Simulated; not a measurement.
CH₄BClSi (SMILES ClB1C[SiH2]1)

The calculation's input:

```
crystal:
  periodic: [false, false, false]
  atoms:
    - {symbol: Cl, position_ang: [-2.599800, 0.943767, 0.066621]}
    - {symbol: B, position_ang: [-0.975875, 0.446348, -0.240634]}
    - {symbol: C, position_ang: [0.372013, 0.766173, 0.366250]}
    - {symbol: Si, position_ang: [0.241811, -1.043001, -0.370238]}
    - {symbol: H, position_ang: [1.149032, 1.103601, -0.326701]}
    - {symbol: H, position_ang: [0.514411, 1.181482, 1.361411]}
    - {symbol: H, position_ang: [1.293466, -1.208976, -1.398157]}
    - {symbol: H, position_ang: [0.097139, -2.246392, 0.485849]}
basis:
  gaussian: {orbitals: def2-TZVPP}
hamiltonian: {xc: pbe0, dispersion: d4}
output: {orbitals: {seedname: orbitals}}
```

Launched as:

```sh
dft run in.yaml --threads 2 --pin off --events-out ev --progress --plain --max-ram 4352MiB
```

Geometry: PBE0-D4/def2-TZVP.

Method: RKS PBE0-D4/def2-TZVPP.

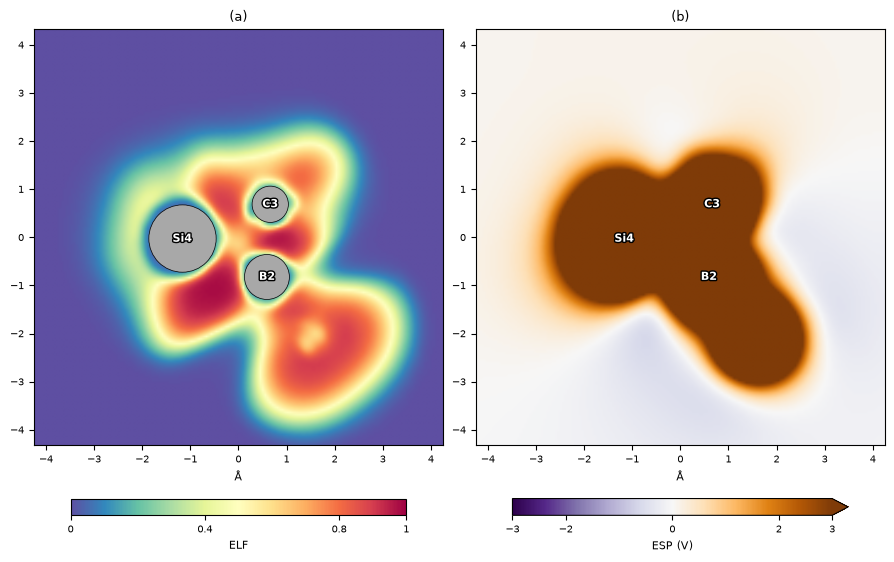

Figure 1. (a) ELF; (b) molecular electrostatic potential on the plane of atoms C3, B2 and Si4. Grey discs cover the atomic cores in the ELF map.

> What do the fields say about this system?

- The section cuts through B, C and Si sites.
- C–B (1.51 Å): the ELF peaks at about 0.95 between the atoms, as expected for a covalent bond.
- Si–B (1.93 Å): the ELF peaks at about 0.85 between the atoms, as expected for a covalent bond.
- C–Si (1.96 Å): the ELF peaks at about 0.85 between the atoms: a covalent bond.
- The ELF also peaks beside Cl1, away from the bonds: lone-pair regions.
- In this plane, outside the dense part of the molecule, the potential is most negative (−0.6 V) near Cl1, which lies off the plane.

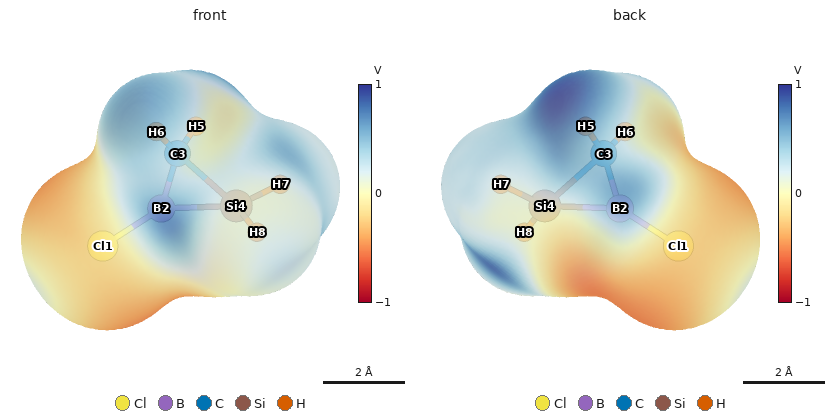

Figure 2. The electrostatic potential painted on the density surface at 0.001 e/bohr³, seen from the front and from behind; red is negative and blue positive.

> Where is the surface potential most negative and most positive?

The most negative region (about −0.5 V) lies over Cl1, the most positive (about +0.9 V) over H5.

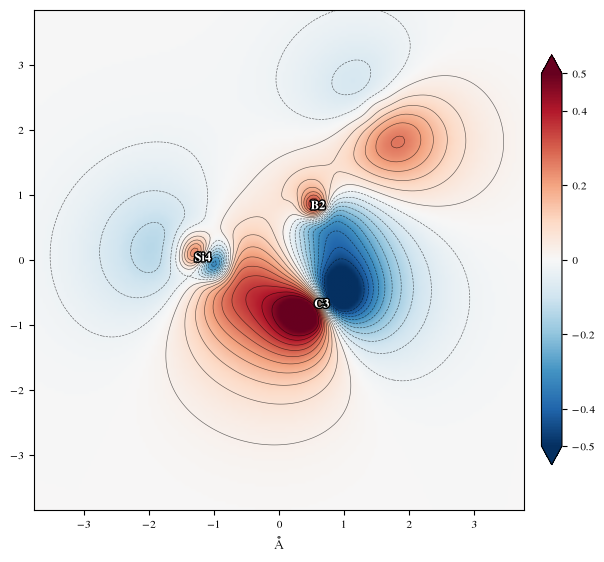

Figure 3. The HOMO−1 on the plane of atoms B2, C3 and Si4 (values in Å⁻³ᐟ²; the overall sign is arbitrary).

> Describe this orbital and give its energy.

It lies mainly on C3 (about 40 %), Cl1 (about 20 %), Si4 (about 20 %) and B2 (about 15 %). Its energy is −8.02 eV.

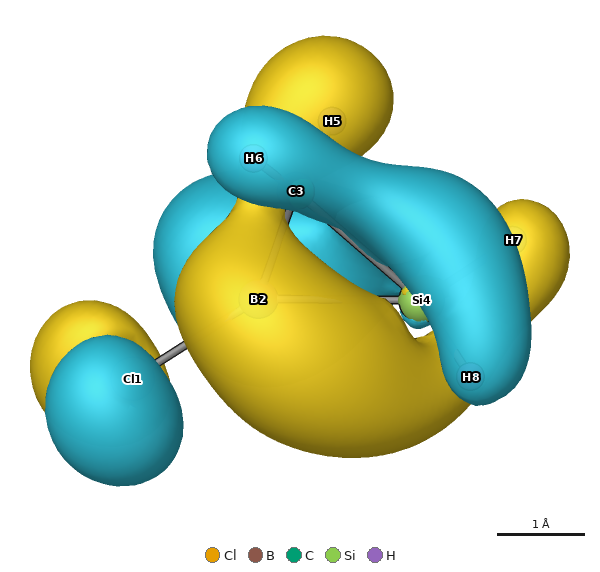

Figure 4. One frontier orbital at ±0.08 Å⁻³ᐟ² (yellow and cyan are the two phases), seen across its widest extent.

> Which orbital is it: HOMO or LUMO?

The LUMO, at −1.78 eV. By Hirshfeld shares it lies mainly on B2 (about 40 %), Si4 (about 20 %), Cl1 (about 15 %) and C3 (about 10 %).

Cost: the PBE0-D4/def2-TZVPP single point behind this (8 atoms in its input) took 2.9 s (wall time) on 2 threads of Arm Neoverse V2. The host was shared with other jobs. The program was a development build.
